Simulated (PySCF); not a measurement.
**AlO (doublet): density, localisation and related maps**

| atom | x (Å) | y (Å) | z (Å) |
| --- | --- | --- | --- |
| Al | 0.0000 | 0.0000 | -0.6048 |
| O | 0.0000 | 0.0000 | 1.0202 |

Theory: PBE0/def2-TZVP, non-relativistic Hamiltonian with scalar-relativistic core potentials where named, at a bond length of 1.625 Å (PySCF).

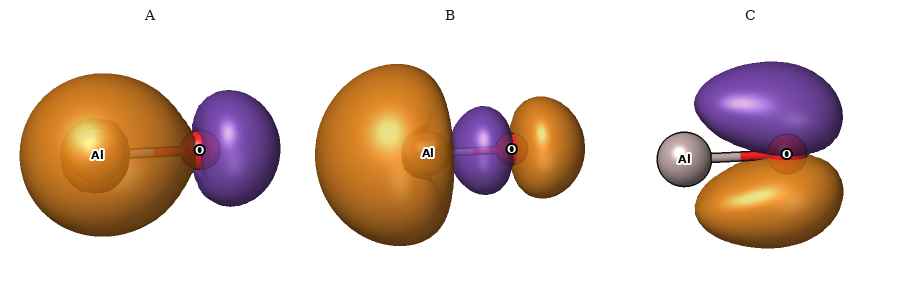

Figure 1. Three frontier β-spin orbitals, each drawn at the value that holds 80 % of its norm (orange and purple are the two phases), in no order; of a degenerate pair one member is drawn.

### Label each orbital by symmetry, say whether it is occupied, and order them by energy.

Orbital A: σ, occupied in this spin, −8.82 eV; shared between the atoms (Al 50 %, O 50 %).
Orbital C: π, occupied in this spin, −7.88 eV; mainly on O (80 %).
Orbital B: σ, empty in this spin, −4.32 eV; shared between the atoms (Al 65 %, O 35 %).

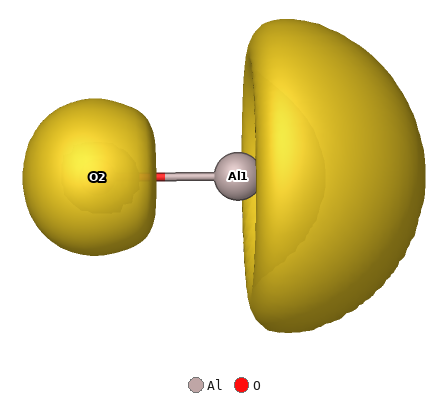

Figure 2. Isosurface of the ELF at 0.75 (yellow), seen from one side. Core shells and regions of very low density are left out.

### Describe the localisation domains.

The surface consists of one lobe on Al, pointing away from the bonds (non-bonding electrons) and one region wrapped around O (its valence shell). Profiles from the grid: Al–O (1.62 Å): the ELF peaks at about 0.80 in the valence shell of O, 0.6 Å from its nucleus, and is about 0.35 at the midpoint.

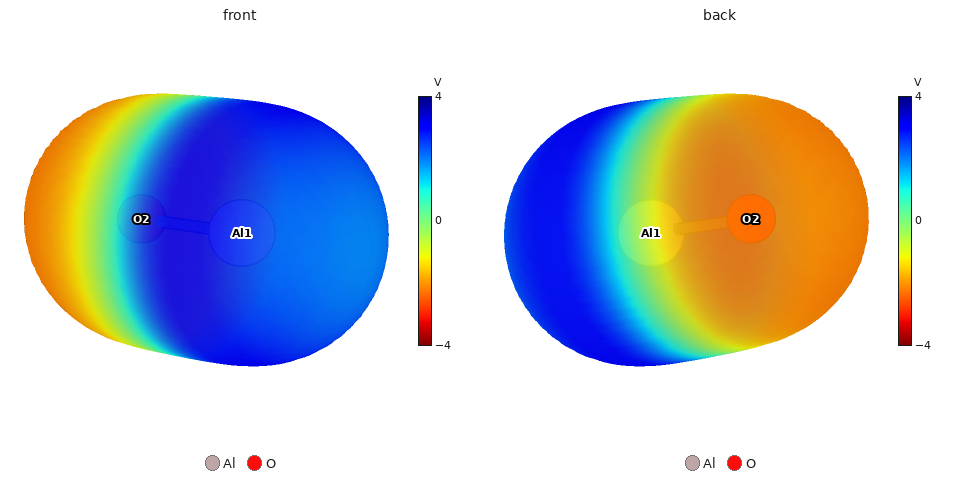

Figure 3. The molecular electrostatic potential painted on the density surface at 0.004 e/bohr³, seen from the front and from behind; the colour scale runs from red (negative) to blue (positive).

### Where is the surface potential most negative and most positive?

The most negative region (about −2.2 V) lies over O2, the most positive (about +3.1 V) over Al1. O2 is a likely acceptor of a hydrogen bond.
